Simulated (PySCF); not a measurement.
## Electronic structure of C4H10ClFGe in real space

Input file:

```
{"job": {"kind": "uv", "xc": "PBE0", "basis": "def2-SVPD", "nstates": 8, "ntriplets": 3}, "charge": 0, "multiplicity": 1}
C     -2.539986     0.617010     0.375763
C     -1.473678    -0.266755    -0.260476
C     -0.065877     0.192870     0.093327
F      0.133944     0.030606     1.466023
C      1.033109    -0.588288    -0.603150
Ge     2.751770    -0.295319     0.363541
Cl     3.157779     1.767396     0.358873
H     -3.532733     0.250343     0.127465
H     -2.429466     0.615644     1.457284
H     -2.450433     1.641225     0.020150
H     -1.596763    -1.296838     0.081332
H     -1.571003    -0.252199    -1.347451
H      0.051092     1.269136    -0.083516
H      1.112285    -0.272120    -1.642724
H      0.791901    -1.651403    -0.593281
H      3.895317    -0.978632    -0.360828
H      2.725744    -0.770647     1.789896
```

Run with:

```sh
OMP_NUM_THREADS=1 python probes_run.py task.json out
```

Geometry: GFN2-xTB.

All numbers below come from PBE0/def2-SVPD, SCF density, gas phase in PySCF 2.14.0.

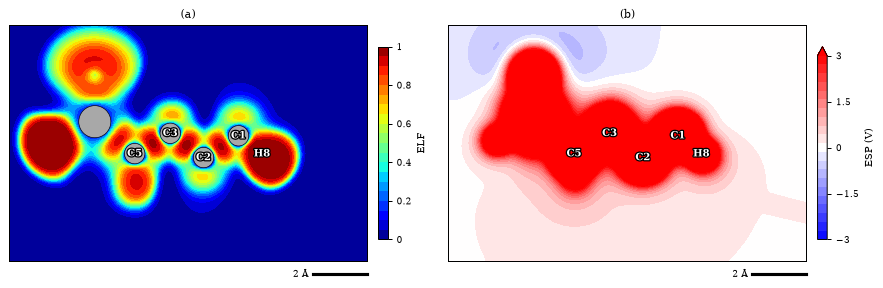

Figure 1. (a) electron localisation function; (b) electrostatic potential on the plane of atoms C2, C1 and H8. Grey discs cover the atomic cores in the ELF map.

> Read the bonding off the picture.

The section cuts through C and H sites.
C–C (1.52 Å): the ELF peaks at about 0.95 between the atoms (localised, covalent bonding).
C–H (1.09 Å): the ELF climbs to about 1 towards the hydrogen, as it does in any bond to H: a covalent bond by its length.
The ELF also peaks beside Cl7, away from the bonds: lone-pair regions.
In this plane, outside the dense part of the molecule, the potential is most negative (−0.8 V) near Cl7, which lies off the plane.

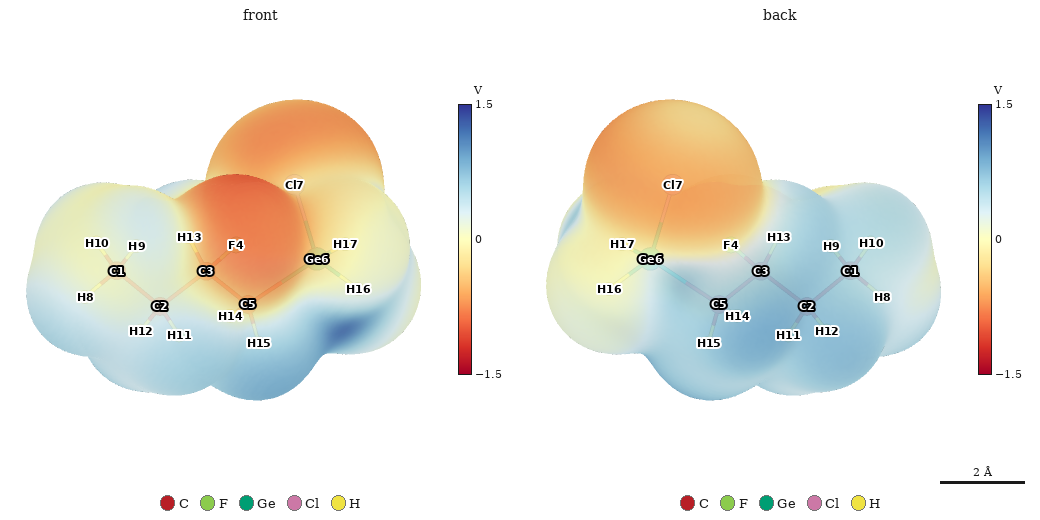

Figure 2. The electrostatic potential painted on the density surface at 0.001 e/bohr³, seen from the front and from behind; red is negative and blue positive.

> Which sites attract a positive test charge, and which a negative one?

A positive charge is drawn to the negative regions and a negative charge to the positive ones. The most negative region (about −0.9 V, or −21 kcal/mol for a unit charge) lies over F4, the most positive (about +1.1 V, or +25 kcal/mol for a unit charge) over Ge6.

The TDDFT PBE0/def2-SVPD run behind this (17 atoms in its input) took 2.3 min of wall time on one thread of Arm Neoverse N1, with a peak memory of 1 GiB. The host was shared, so the time is rough.
